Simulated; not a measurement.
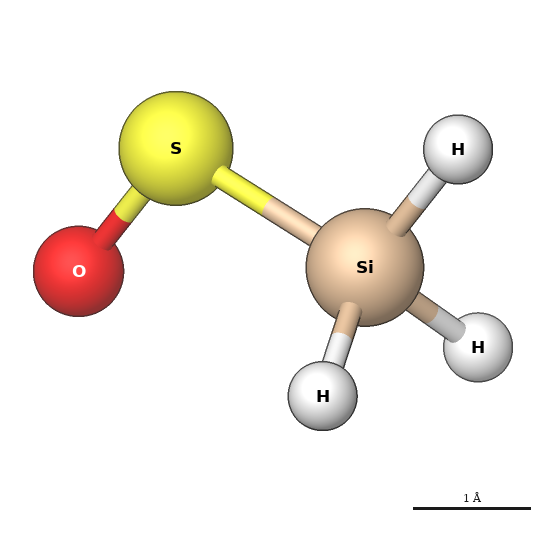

Figure made from data computed with an electronic-structure code.

The picture shows a molecular structure as a ball-and-stick model.

State: charge −1, singlet.

What does the picture show?

Formula H₃OSSi⁻. The point group is Cs. Coordination: 1 S bent; 1 Si tetrahedral.

Cost: the PBE0-D4/def2-TZVPD run behind this (6 atoms in its input) took 41 s of wall time on 2 threads of Intel Xeon Platinum 8175M. The host was shared with other jobs. The program was a development build.
